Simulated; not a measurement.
# LiBr: vibrational heat capacity

LiBr, cubic, space group F4̄3m (No. 216), a = 5.808 Å. The phonons behind the curve were computed with PBEsol from force constants that density-functional perturbation theory gave on 4 × 4 × 4 wavevectors (a plane-wave cutoff of 420 eV and 8 × 8 × 8 k-points), at the computed lattice constants.

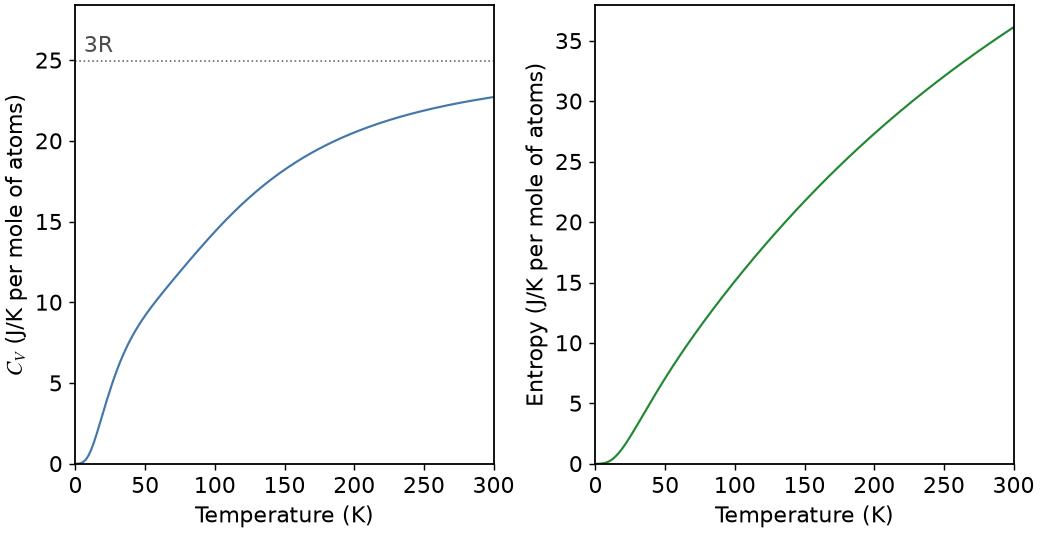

At 300 K the heat capacity is 22.7 J/K per mole of atoms, 91 % of the classical 3R = 24.9. Half of 3R is reached at 80 K and 90 % at 281 K. The highest phonon frequency is 377 cm⁻¹, which corresponds to 543 K: far below that temperature the stiffest modes are hardly excited. The vibrational entropy at 300 K is 36.1 J/K per mole of atoms. The calculation is harmonic and at constant volume, so a measured heat capacity at constant pressure lies somewhat higher at high temperature.

This is a hypothetical crystal: its structure was drawn up for calculations, not measured.

Measured cost: 38 s on 4 threads of Arm Neoverse V2, shared host (DFPT phonons, PBEsol, LiBr, 2 atoms, k-mesh 8×8×8, cutoff 420 eV, q-mesh 4×4×4).
